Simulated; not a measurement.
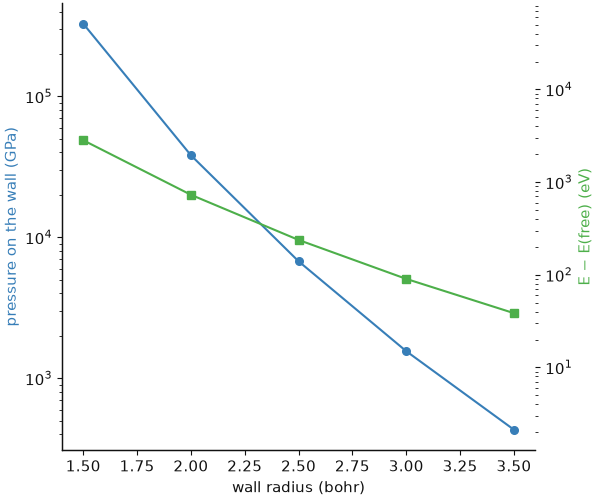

A free Fl atom; electrons: [Rn] 5f14 6d10 7s2 7p2 (high spin). It is put inside a hard spherical wall of varying radius. Level of theory: scalar-relativistic Kohn-Sham, LDA (Slater exchange, VWN5 correlation), spin-polarised, spherical densities, finite nucleus. Computed with the in-house radial solver. The plot shows the pressure on the wall (left axis) and the energy above the free species (right axis).

> How do pressure and energy grow as the wall closes in?

The pressure grows from 430 GPa at 3.5 bohr through 6800 GPa at 2.5 bohr to 330000 GPa at 1.5 bohr, and the energy above the free species from 38.5 eV through 237.5 eV to 2830 eV. The pressure is −dE/dV with V = 4πR³/3.

Timing: 7 timed runs behind this took 0.35 to 0.42 s of wall time each (median 0.36 s), on one thread (processor not recorded).
